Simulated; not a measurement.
# Molecular dynamics, with input and output: BSiNH$_{6}$Cl$_{2}$ (part 1 of 5)

System: BSiNH$_{6}$Cl$_{2}$.
Method: RKS PBE0/def2-mTZVP.

It belongs to a series of runs on one base structure; here: dynamics from the highest image of the converged band.

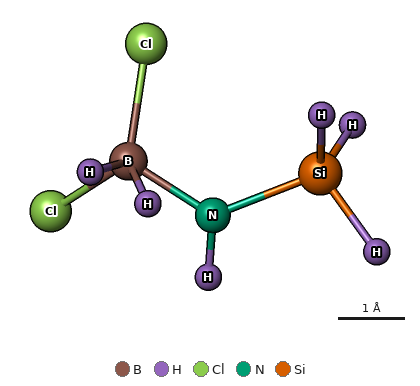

*The input geometry (ball-and-stick view, seen at a tilt).*

Bond lengths as drawn: B–Cl 1.81 Å, B–H 1.38 to 1.40 Å, B–N 1.54 Å, H–N 1.01 Å, H–Si 1.48 to 1.49 Å and N–Si 1.76 Å.

Input:
```yaml
crystal:
  periodic: [false, false, false]
  atoms:
    - { symbol: B, position_ang: [-0.143102, -0.366956, 0.214092] }
    - { symbol: H, position_ang: [-1.10573, 0.161769, 1.050608] }
    - { symbol: Cl, position_ang: [1.254732, 0.766139, 0.39085] }
    - { symbol: Cl, position_ang: [-0.959667, -0.461511, -1.394277] }
    - { symbol: "N", position_ang: [0.054853, -1.727288, 0.903452] }
    - { symbol: H, position_ang: [-0.464333, -2.473193, 0.453966] }
    - { symbol: Si, position_ang: [1.441224, -2.221661, 1.875846] }
    - { symbol: H, position_ang: [1.116402, -3.589483, 2.354444] }
    - { symbol: H, position_ang: [2.703696, -2.256182, 1.099129] }
    - { symbol: H, position_ang: [1.575532, -1.297386, 3.02599] }
    - { symbol: H, position_ang: [-0.848108, -0.749246, 1.362898] }
basis:
  gaussian: { orbitals: def2-mTZVP }
hamiltonian:
  xc: pbe0
md:
  timestep: 0.5
  n_steps: 200
  ensemble: nve
  temperature: 100.0
  initial_velocities: maxwell_boltzmann
  seed: 3604
```

Machine: 4 threads of Arm Neoverse V1, 24 GiB of memory available, shared host.

Run as:
```bash
dft run input.yaml --threads 4 --pin off --max-ram 5120MiB --backend cpu --events-out ev --progress --plain --runs-dir out
```

Output:
```
Engine: dft, aarch64-unknown-linux-gnu
Functional definition: PBE0
  parameter a = 0.25
  parameter kappa = 0.804
  parameter beta = 0.06672455060314922
  exchange = (1 - a)*pbe_x(kappa = kappa, mu = beta*pi^2/3) + a*exact_x
  correlation = pbe_c(beta = beta)
1204 factors; integrals over basis functions are off by at most 6.7e-4 eV
mean field evaluation 1: about -35169.5573 eV, gradient 5.5e1 eV
mean field evaluation 2: about -35160.2185 eV, gradient 8.1e1 eV
mean field evaluation 4: about -35175.1114 eV, gradient 2.6e0 eV
mean field evaluation 8: about -35175.1756 eV, gradient 6.2e-2 eV
mean field evaluation 16: about -35175.1756 eV, gradient 1.2e-5 eV
mean field -35175.17564447 eV, -1292.6638623438 hartree, gradient 1.2e-5 eV, S^2 0.000000; 0 other end points of the search recorded, 0 dependent functions left out
the calculation of the forces begins
reference -35175.17567865 eV, -1292.6638635999 hartree; 33, 33 occupied and 89, 89 virtual orbitals, 1204 factors
md step     0: t =     0.00 fs  T =   100.0 K  F+E_penalty+E_count = -35175.17564447 eV  E_kin = 0.116334 eV  conserved = -35175.05931047 eV  (27 SCF iters)
these checks for a lower state are left out or cut short: starts, cluster_reference, orbital_swaps, neighbouring_geometries, increment
1204 factors; integrals over basis functions are off by at most 6.7e-4 eV
mean field -35175.17441415 eV, -1292.6638171306 hartree, gradient 1.6e-5 eV, S^2 0.000000; 0 other end points of the search recorded, 0 dependent functions left out
the calculation of the forces begins
reference -35175.17444833 eV, -1292.6638183866 hartree; 33, 33 occupied and 89, 89 virtual orbitals, 1204 factors
md step     1: t =     0.50 fs  T =    99.0 K  F+E_penalty+E_count = -35175.17441415 eV  E_kin = 0.115118 eV  conserved = -35175.05929568 eV  (23 SCF iters)
[... from here on the SCF iterations and repeated set-up lines of each step are left out, up to the last step ...]
md step     2: t =     1.00 fs  T =    96.1 K  F+E_penalty+E_count = -35175.17100647 eV  E_kin = 0.111744 eV  conserved = -35175.05926213 eV  (24 SCF iters)
md step     3: t =     1.50 fs  T =    91.7 K  F+E_penalty+E_count = -35175.16593814 eV  E_kin = 0.106721 eV  conserved = -35175.05921732 eV  (23 SCF iters)
md step     4: t =     2.00 fs  T =    86.6 K  F+E_penalty+E_count = -35175.15990992 eV  E_kin = 0.100740 eV  conserved = -35175.05916961 eV  (24 SCF iters)
md step     5: t =     2.50 fs  T =    81.3 K  F+E_penalty+E_count = -35175.15367073 eV  E_kin = 0.094544 eV  conserved = -35175.05912718 eV  (22 SCF iters)
md step     6: t =     3.00 fs  T =    76.3 K  F+E_penalty+E_count = -35175.14789028 eV  E_kin = 0.088795 eV  conserved = -35175.05909571 eV  (22 SCF iters)
md step     7: t =     3.50 fs  T =    72.2 K  F+E_penalty+E_count = -35175.14306882 eV  E_kin = 0.083991 eV  conserved = -35175.05907771 eV  (23 SCF iters)
md step     8: t =     4.00 fs  T =    69.1 K  F+E_penalty+E_count = -35175.13949412 eV  E_kin = 0.080421 eV  conserved = -35175.05907323 eV  (22 SCF iters)
md step     9: t =     4.50 fs  T =    67.2 K  F+E_penalty+E_count = -35175.13723979 eV  E_kin = 0.078159 eV  conserved = -35175.05908058 eV  (22 SCF iters)
md step    10: t =     5.00 fs  T =    66.3 K  F+E_penalty+E_count = -35175.13619142 eV  E_kin = 0.077094 eV  conserved = -35175.05909736 eV  (23 SCF iters)
md step    11: t =     5.50 fs  T =    66.2 K  F+E_penalty+E_count = -35175.13608545 eV  E_kin = 0.076965 eV  conserved = -35175.05912095 eV  (23 SCF iters)
md step    12: t =     6.00 fs  T =    66.5 K  F+E_penalty+E_count = -35175.13655199 eV  E_kin = 0.077404 eV  conserved = -35175.05914808 eV  (22 SCF iters)
md step    13: t =     6.50 fs  T =    67.0 K  F+E_penalty+E_count = -35175.13716322 eV  E_kin = 0.077987 eV  conserved = -35175.05917577 eV  (23 SCF iters)
md step    14: t =     7.00 fs  T =    67.3 K  F+E_penalty+E_count = -35175.13748666 eV  E_kin = 0.078287 eV  conserved = -35175.05919983 eV  (24 SCF iters)
md step    15: t =     7.50 fs  T =    67.0 K  F+E_penalty+E_count = -35175.13715052 eV  E_kin = 0.077935 eV  conserved = -35175.05921587 eV  (23 SCF iters)
md step    16: t =     8.00 fs  T =    65.9 K  F+E_penalty+E_count = -35175.13591384 eV  E_kin = 0.076694 eV  conserved = -35175.05921950 eV  (22 SCF iters)
md step    17: t =     8.50 fs  T =    64.1 K  F+E_penalty+E_count = -35175.13373208 eV  E_kin = 0.074524 eV  conserved = -35175.05920803 eV  (22 SCF iters)
md step    18: t =     9.00 fs  T =    61.6 K  F+E_penalty+E_count = -35175.13079734 eV  E_kin = 0.071616 eV  conserved = -35175.05918174 eV  (23 SCF iters)
md step    19: t =     9.50 fs  T =    58.8 K  F+E_penalty+E_count = -35175.12753336 eV  E_kin = 0.068389 eV  conserved = -35175.05914455 eV  (23 SCF iters)
md step    20: t =    10.00 fs  T =    56.2 K  F+E_penalty+E_count = -35175.12453195 eV  E_kin = 0.065428 eV  conserved = -35175.05910409 eV  (22 SCF iters)
md step    21: t =    10.50 fs  T =    54.5 K  F+E_penalty+E_count = -35175.12243253 eV  E_kin = 0.063362 eV  conserved = -35175.05907010 eV  (22 SCF iters)
md step    22: t =    11.00 fs  T =    53.9 K  F+E_penalty+E_count = -35175.12176889 eV  E_kin = 0.062717 eV  conserved = -35175.05905205 eV  (22 SCF iters)
md step    23: t =    11.50 fs  T =    54.8 K  F+E_penalty+E_count = -35175.12282322 eV  E_kin = 0.063767 eV  conserved = -35175.05905580 eV  (27 SCF iters)
md step    24: t =    12.00 fs  T =    57.1 K  F+E_penalty+E_count = -35175.12553498 eV  E_kin = 0.066453 eV  conserved = -35175.05908165 eV  (23 SCF iters)
md step    25: t =    12.50 fs  T =    60.5 K  F+E_penalty+E_count = -35175.12949671 eV  E_kin = 0.070373 eV  conserved = -35175.05912399 eV  (22 SCF iters)
md step    26: t =    13.00 fs  T =    64.4 K  F+E_penalty+E_count = -35175.13404164 eV  E_kin = 0.074869 eV  conserved = -35175.05917275 eV  (24 SCF iters)
md step    27: t =    13.50 fs  T =    68.1 K  F+E_penalty+E_count = -35175.13839778 eV  E_kin = 0.079181 eV  conserved = -35175.05921703 eV  (24 SCF iters)
md step    28: t =    14.00 fs  T =    71.0 K  F+E_penalty+E_count = -35175.14185989 eV  E_kin = 0.082612 eV  conserved = -35175.05924786 eV  (23 SCF iters)
md step    29: t =    14.50 fs  T =    72.8 K  F+E_penalty+E_count = -35175.14393245 eV  E_kin = 0.084672 eV  conserved = -35175.05925995 eV  (23 SCF iters)
md step    30: t =    15.00 fs  T =    73.2 K  F+E_penalty+E_count = -35175.14441137 eV  E_kin = 0.085159 eV  conserved = -35175.05925281 eV  (23 SCF iters)
md step    31: t =    15.50 fs  T =    72.3 K  F+E_penalty+E_count = -35175.14339413 eV  E_kin = 0.084164 eV  conserved = -35175.05923000 eV  (23 SCF iters)
md step    32: t =    16.00 fs  T =    70.5 K  F+E_penalty+E_count = -35175.14122945 eV  E_kin = 0.082033 eV  conserved = -35175.05919693 eV  (23 SCF iters)
md step    33: t =    16.50 fs  T =    68.1 K  F+E_penalty+E_count = -35175.13843254 eV  E_kin = 0.079273 eV  conserved = -35175.05915946 eV  (24 SCF iters)
md step    34: t =    17.00 fs  T =    65.7 K  F+E_penalty+E_count = -35175.13559088 eV  E_kin = 0.076468 eV  conserved = -35175.05912297 eV  (24 SCF iters)
md step    35: t =    17.50 fs  T =    63.8 K  F+E_penalty+E_count = -35175.13328082 eV  E_kin = 0.074190 eV  conserved = -35175.05909118 eV  (24 SCF iters)
md step    36: t =    18.00 fs  T =    62.7 K  F+E_penalty+E_count = -35175.13200725 eV  E_kin = 0.072941 eV  conserved = -35175.05906632 eV  (24 SCF iters)
md step    37: t =    18.50 fs  T =    62.9 K  F+E_penalty+E_count = -35175.13216716 eV  E_kin = 0.073118 eV  conserved = -35175.05904948 eV  (24 SCF iters)
md step    38: t =    19.00 fs  T =    64.5 K  F+E_penalty+E_count = -35175.13403102 eV  E_kin = 0.074990 eV  conserved = -35175.05904112 eV  (24 SCF iters)
md step    39: t =    19.50 fs  T =    67.6 K  F+E_penalty+E_count = -35175.13773464 eV  E_kin = 0.078693 eV  conserved = -35175.05904150 eV  (24 SCF iters)
md step    40: t =    20.00 fs  T =    72.4 K  F+E_penalty+E_count = -35175.14327636 eV  E_kin = 0.084226 eV  conserved = -35175.05905022 eV  (24 SCF iters)
md step    41: t =    20.50 fs  T =    78.6 K  F+E_penalty+E_count = -35175.15052429 eV  E_kin = 0.091458 eV  conserved = -35175.05906604 eV  (24 SCF iters)
md step    42: t =    21.00 fs  T =    86.1 K  F+E_penalty+E_count = -35175.15924140 eV  E_kin = 0.100156 eV  conserved = -35175.05908554 eV  (25 SCF iters)
md step    43: t =    21.50 fs  T =    94.6 K  F+E_penalty+E_count = -35175.16914143 eV  E_kin = 0.110038 eV  conserved = -35175.05910338 eV  (30 SCF iters)
md step    44: t =    22.00 fs  T =   103.9 K  F+E_penalty+E_count = -35175.17997566 eV  E_kin = 0.120863 eV  conserved = -35175.05911311 eV  (30 SCF iters)
md step    45: t =    22.50 fs  T =   113.9 K  F+E_penalty+E_count = -35175.19163743 eV  E_kin = 0.132529 eV  conserved = -35175.05910870 eV  (30 SCF iters)
md step    46: t =    23.00 fs  T =   124.8 K  F+E_penalty+E_count = -35175.20425780 eV  E_kin = 0.145171 eV  conserved = -35175.05908700 eV  (28 SCF iters)
md step    47: t =    23.50 fs  T =   136.9 K  F+E_penalty+E_count = -35175.21825813 eV  E_kin = 0.159209 eV  conserved = -35175.05904894 eV  (30 SCF iters)
md step    48: t =    24.00 fs  T =   150.7 K  F+E_penalty+E_count = -35175.23433652 eV  E_kin = 0.175336 eV  conserved = -35175.05900027 eV  (30 SCF iters)
md step    49: t =    24.50 fs  T =   167.1 K  F+E_penalty+E_count = -35175.25338140 eV  E_kin = 0.194431 eV  conserved = -35175.05894991 eV  (29 SCF iters)
md step    50: t =    25.00 fs  T =   186.9 K  F+E_penalty+E_count = -35175.27633283 eV  E_kin = 0.217425 eV  conserved = -35175.05890766 eV  (29 SCF iters)
md step    51: t =    25.50 fs  T =   210.7 K  F+E_penalty+E_count = -35175.30402963 eV  E_kin = 0.245149 eV  conserved = -35175.05888096 eV  (29 SCF iters)
md step    52: t =    26.00 fs  T =   239.2 K  F+E_penalty+E_count = -35175.33708697 eV  E_kin = 0.278214 eV  conserved = -35175.05887330 eV  (30 SCF iters)
md step    53: t =    26.50 fs  T =   272.4 K  F+E_penalty+E_count = -35175.37583085 eV  E_kin = 0.316947 eV  conserved = -35175.05888428 eV  (29 SCF iters)
md step    54: t =    27.00 fs  T =   310.6 K  F+E_penalty+E_count = -35175.42028605 eV  E_kin = 0.361373 eV  conserved = -35175.05891255 eV  (29 SCF iters)
md step    55: t =    27.50 fs  T =   353.5 K  F+E_penalty+E_count = -35175.47018262 eV  E_kin = 0.411225 eV  conserved = -35175.05895743 eV  (29 SCF iters)
md step    56: t =    28.00 fs  T =   400.5 K  F+E_penalty+E_count = -35175.52495300 eV  E_kin = 0.465933 eV  conserved = -35175.05901956 eV  (29 SCF iters)
md step    57: t =    28.50 fs  T =   451.0 K  F+E_penalty+E_count = -35175.58372549 eV  E_kin = 0.524629 eV  conserved = -35175.05909652 eV  (29 SCF iters)
md step    58: t =    29.00 fs  T =   503.9 K  F+E_penalty+E_count = -35175.64537155 eV  E_kin = 0.586192 eV  conserved = -35175.05917946 eV  (29 SCF iters)
md step    59: t =    29.50 fs  T =   558.2 K  F+E_penalty+E_count = -35175.70865606 eV  E_kin = 0.649402 eV  conserved = -35175.05925366 eV  (29 SCF iters)
md step    60: t =    30.00 fs  T =   613.0 K  F+E_penalty+E_count = -35175.77247295 eV  E_kin = 0.713168 eV  conserved = -35175.05930527 eV  (29 SCF iters)
md step    61: t =    30.50 fs  T =   667.7 K  F+E_penalty+E_count = -35175.83606474 eV  E_kin = 0.776736 eV  conserved = -35175.05932914 eV  (30 SCF iters)
md step    62: t =    31.00 fs  T =   721.9 K  F+E_penalty+E_count = -35175.89910810 eV  E_kin = 0.839776 eV  conserved = -35175.05933205 eV  (29 SCF iters)
md step    63: t =    31.50 fs  T =   775.6 K  F+E_penalty+E_count = -35175.96161310 eV  E_kin = 0.902283 eV  conserved = -35175.05932975 eV  (29 SCF iters)
md step    64: t =    32.00 fs  T =   828.9 K  F+E_penalty+E_count = -35176.02368207 eV  E_kin = 0.964343 eV  conserved = -35175.05933910 eV  (29 SCF iters)
md step    65: t =    32.50 fs  T =   881.8 K  F+E_penalty+E_count = -35176.08524348 eV  E_kin = 1.025873 eV  conserved = -35175.05937080 eV  (29 SCF iters)
md step    66: t =    33.00 fs  T =   933.9 K  F+E_penalty+E_count = -35176.14588181 eV  E_kin = 1.086458 eV  conserved = -35175.05942394 eV  (29 SCF iters)
md step    67: t =    33.50 fs  T =   984.5 K  F+E_penalty+E_count = -35176.20484587 eV  E_kin = 1.145360 eV  conserved = -35175.05948617 eV  (29 SCF iters)
md step    68: t =    34.00 fs  T =  1033.0 K  F+E_penalty+E_count = -35176.26123840 eV  E_kin = 1.201700 eV  conserved = -35175.05953848 eV  (29 SCF iters)
md step    69: t =    34.50 fs  T =  1078.6 K  F+E_penalty+E_count = -35176.31430048 eV  E_kin = 1.254734 eV  conserved = -35175.05956655 eV  (29 SCF iters)
md step    70: t =    35.00 fs  T =  1121.0 K  F+E_penalty+E_count = -35176.36362093 eV  E_kin = 1.304050 eV  conserved = -35175.05957129 eV  (29 SCF iters)
md step    71: t =    35.50 fs  T =  1160.1 K  F+E_penalty+E_count = -35176.40911784 eV  E_kin = 1.349548 eV  conserved = -35175.05956938 eV  (29 SCF iters)
md step    72: t =    36.00 fs  T =  1195.9 K  F+E_penalty+E_count = -35176.45079285 eV  E_kin = 1.391214 eV  conserved = -35175.05957893 eV  (29 SCF iters)
md step    73: t =    36.50 fs  T =  1228.2 K  F+E_penalty+E_count = -35176.48847154 eV  E_kin = 1.428871 eV  conserved = -35175.05960068 eV  (29 SCF iters)
md step    74: t =    37.00 fs  T =  1256.9 K  F+E_penalty+E_count = -35176.52180251 eV  E_kin = 1.462189 eV  conserved = -35175.05961320 eV  (29 SCF iters)
md step    75: t =    37.50 fs  T =  1281.7 K  F+E_penalty+E_count = -35176.55058441 eV  E_kin = 1.490997 eV  conserved = -35175.05958779 eV  (29 SCF iters)
md step    76: t =    38.00 fs  T =  1302.9 K  F+E_penalty+E_count = -35176.57519760 eV  E_kin = 1.515687 eV  conserved = -35175.05951104 eV  (29 SCF iters)
md step    77: t =    38.50 fs  T =  1321.6 K  F+E_penalty+E_count = -35176.59680888 eV  E_kin = 1.537413 eV  conserved = -35175.05939557 eV  (29 SCF iters)
md step    78: t =    39.00 fs  T =  1339.2 K  F+E_penalty+E_count = -35176.61718025 eV  E_kin = 1.557906 eV  conserved = -35175.05927393 eV  (30 SCF iters)
md step    79: t =    39.50 fs  T =  1357.3 K  F+E_penalty+E_count = -35176.63816662 eV  E_kin = 1.578984 eV  conserved = -35175.05918291 eV  (29 SCF iters)
md step    80: t =    40.00 fs  T =  1377.1 K  F+E_penalty+E_count = -35176.66114039 eV  E_kin = 1.601992 eV  conserved = -35175.05914879 eV  (29 SCF iters)
md step    81: t =    40.50 fs  T =  1398.9 K  F+E_penalty+E_count = -35176.68658182 eV  E_kin = 1.627404 eV  conserved = -35175.05917777 eV  (29 SCF iters)
md step    82: t =    41.00 fs  T =  1422.4 K  F+E_penalty+E_count = -35176.71398615 eV  E_kin = 1.654732 eV  conserved = -35175.05925407 eV  (30 SCF iters)
md step    83: t =    41.50 fs  T =  1446.5 K  F+E_penalty+E_count = -35176.74211057 eV  E_kin = 1.682763 eV  conserved = -35175.05934793 eV  (29 SCF iters)
md step    84: t =    42.00 fs  T =  1469.9 K  F+E_penalty+E_count = -35176.76943515 eV  E_kin = 1.710004 eV  conserved = -35175.05943084 eV  (29 SCF iters)
md step    85: t =    42.50 fs  T =  1491.5 K  F+E_penalty+E_count = -35176.79459769 eV  E_kin = 1.735106 eV  conserved = -35175.05949145 eV  (29 SCF iters)
md step    86: t =    43.00 fs  T =  1510.3 K  F+E_penalty+E_count = -35176.81657278 eV  E_kin = 1.757034 eV  conserved = -35175.05953843 eV  (27 SCF iters)
md step    87: t =    43.50 fs  T =  1525.7 K  F+E_penalty+E_count = -35176.83455172 eV  E_kin = 1.774965 eV  conserved = -35175.05958704 eV  (29 SCF iters)
md step    88: t =    44.00 fs  T =  1537.0 K  F+E_penalty+E_count = -35176.84771116 eV  E_kin = 1.788068 eV  conserved = -35175.05964284 eV  (23 SCF iters)
md step    89: t =    44.50 fs  T =  1543.4 K  F+E_penalty+E_count = -35176.85513610 eV  E_kin = 1.795444 eV  conserved = -35175.05969229 eV  (23 SCF iters)
md step    90: t =    45.00 fs  T =  1544.1 K  F+E_penalty+E_count = -35176.85603687 eV  E_kin = 1.796328 eV  conserved = -35175.05970937 eV  (23 SCF iters)
md step    91: t =    45.50 fs  T =  1539.1 K  F+E_penalty+E_count = -35176.85014382 eV  E_kin = 1.790469 eV  conserved = -35175.05967507 eV  (23 SCF iters)
md step    92: t =    46.00 fs  T =  1528.7 K  F+E_penalty+E_count = -35176.83798597 eV  E_kin = 1.778393 eV  conserved = -35175.05959301 eV  (23 SCF iters)
md step    93: t =    46.50 fs  T =  1514.0 K  F+E_penalty+E_count = -35176.82083671 eV  E_kin = 1.761351 eV  conserved = -35175.05948607 eV  (24 SCF iters)
md step    94: t =    47.00 fs  T =  1496.5 K  F+E_penalty+E_count = -35176.80035657 eV  E_kin = 1.740972 eV  conserved = -35175.05938482 eV  (23 SCF iters)
md step    95: t =    47.50 fs  T =  1477.5 K  F+E_penalty+E_count = -35176.77812530 eV  E_kin = 1.718815 eV  conserved = -35175.05931045 eV  (24 SCF iters)
md step    96: t =    48.00 fs  T =  1457.9 K  F+E_penalty+E_count = -35176.75529042 eV  E_kin = 1.696018 eV  conserved = -35175.05927226 eV  (23 SCF iters)
md step    97: t =    48.50 fs  T =  1438.2 K  F+E_penalty+E_count = -35176.73242959 eV  E_kin = 1.673166 eV  conserved = -35175.05926346 eV  (23 SCF iters)
md step    98: t =    49.00 fs  T =  1418.7 K  F+E_penalty+E_count = -35176.70966530 eV  E_kin = 1.650400 eV  conserved = -35175.05926539 eV  (23 SCF iters)
md step    99: t =    49.50 fs  T =  1399.2 K  F+E_penalty+E_count = -35176.68696664 eV  E_kin = 1.627711 eV  conserved = -35175.05925575 eV  (24 SCF iters)
md step   100: t =    50.00 fs  T =  1379.9 K  F+E_penalty+E_count = -35176.66447894 eV  E_kin = 1.605253 eV  conserved = -35175.05922555 eV  (30 SCF iters)
md step   101: t =    50.50 fs  T =  1361.1 K  F+E_penalty+E_count = -35176.64264738 eV  E_kin = 1.583460 eV  conserved = -35175.05918782 eV  (25 SCF iters)
md step   102: t =    51.00 fs  T =  1343.4 K  F+E_penalty+E_count = -35176.62202625 eV  E_kin = 1.562860 eV  conserved = -35175.05916646 eV  (25 SCF iters)
md step   103: t =    51.50 fs  T =  1327.0 K  F+E_penalty+E_count = -35176.60293612 eV  E_kin = 1.543762 eV  conserved = -35175.05917421 eV  (24 SCF iters)
md step   104: t =    52.00 fs  T =  1311.8 K  F+E_penalty+E_count = -35176.58528585 eV  E_kin = 1.526088 eV  conserved = -35175.05919832 eV  (24 SCF iters)
md step   105: t =    52.50 fs  T =  1297.6 K  F+E_penalty+E_count = -35176.56875645 eV  E_kin = 1.509546 eV  conserved = -35175.05921077 eV  (23 SCF iters)
md step   106: t =    53.00 fs  T =  1284.2 K  F+E_penalty+E_count = -35176.55321006 eV  E_kin = 1.494019 eV  conserved = -35175.05919108 eV  (25 SCF iters)
md step   107: t =    53.50 fs  T =  1272.1 K  F+E_penalty+E_count = -35176.53899510 eV  E_kin = 1.479854 eV  conserved = -35175.05914092 eV  (25 SCF iters)
md step   108: t =    54.00 fs  T =  1261.7 K  F+E_penalty+E_count = -35176.52692411 eV  E_kin = 1.467843 eV  conserved = -35175.05908131 eV  (24 SCF iters)
md step   109: t =    54.50 fs  T =  1254.1 K  F+E_penalty+E_count = -35176.51794607 eV  E_kin = 1.458905 eV  conserved = -35175.05904141 eV  (27 SCF iters)
md step   110: t =    55.00 fs  T =  1249.5 K  F+E_penalty+E_count = -35176.51269169 eV  E_kin = 1.453648 eV  conserved = -35175.05904412 eV  (23 SCF iters)
md step   111: t =    55.50 fs  T =  1248.2 K  F+E_penalty+E_count = -35176.51111879 eV  E_kin = 1.452023 eV  conserved = -35175.05909544 eV  (24 SCF iters)
md step   112: t =    56.00 fs  T =  1249.2 K  F+E_penalty+E_count = -35176.51241967 eV  E_kin = 1.453237 eV  conserved = -35175.05918278 eV  (23 SCF iters)
```

Run time: the PBE0/def2-mTZVP dynamics run behind this (11 atoms in its input) took 6.4 min of wall time on 4 threads of Arm Neoverse V1. The machine was shared, so the time is rough. The program was a development build.
